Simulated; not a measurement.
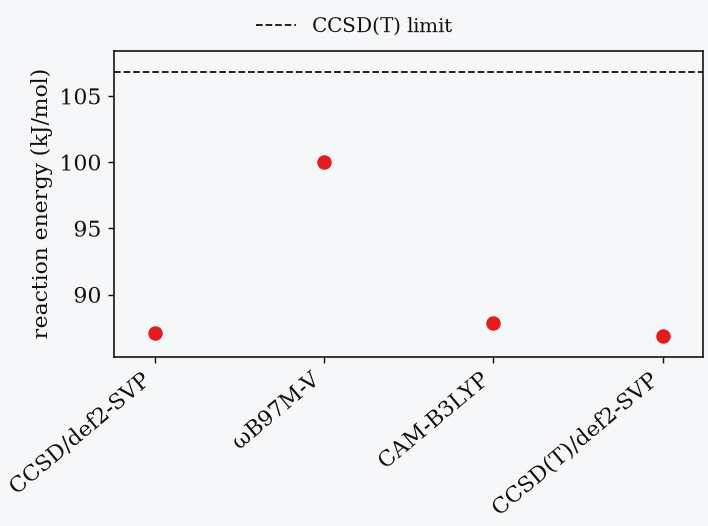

Electronic reaction energy of InBSiH₅SF (B[SiH](F)[S][InH2]) + GaNH₄O ([NH2][GaH][OH]) → InGaNH₅O ([OH][GaH][NH][InH2]) + BSiH₄SF (B[SiH](F)S) (SMILES in brackets) at several levels (functionals in def2-TZVPP unless a basis is named), isolated molecules at PBE0-D4 triple-zeta geometries, minima by their frequencies, no zero-point or thermal terms. The line is frozen-core CCSD(T) at the basis limit (MP2 extrapolated from triple and quadruple zeta, plus CCSD(T) less MP2 in a smaller set). No dispersion term is added to CAM-B3LYP. The distance of CCSD/def2-SVP and CCSD(T)/def2-SVP to the limit includes basis error. Core potentials past Kr. The limit lies 8.7 kJ/mol from CCSD(T)/def2-TZVPP, so the line itself is uncertain by a part of that.

What do zero-point energy and temperature add?

Zero-point change −7.1 kJ/mol; at 298.15 K and 1 bar the CCSD(T) limit plus thermal terms gives an enthalpy of reaction of 99.6 and a free energy of 97.0 kJ/mol (harmonic PBE0-D4 modes, ideal gas).

What range do the values span, the line included?

From 86.9 kJ/mol (CCSD(T)/def2-SVP) to 106.8 kJ/mol (CCSD(T) limit).

Caveats: no scalar relativity up to krypton; outer-core shells are correlated without core-valence functions, which makes the correlated values less sure; spin-orbit coupling is left out, and with In it can shift these values; one conformer of each flexible molecule.
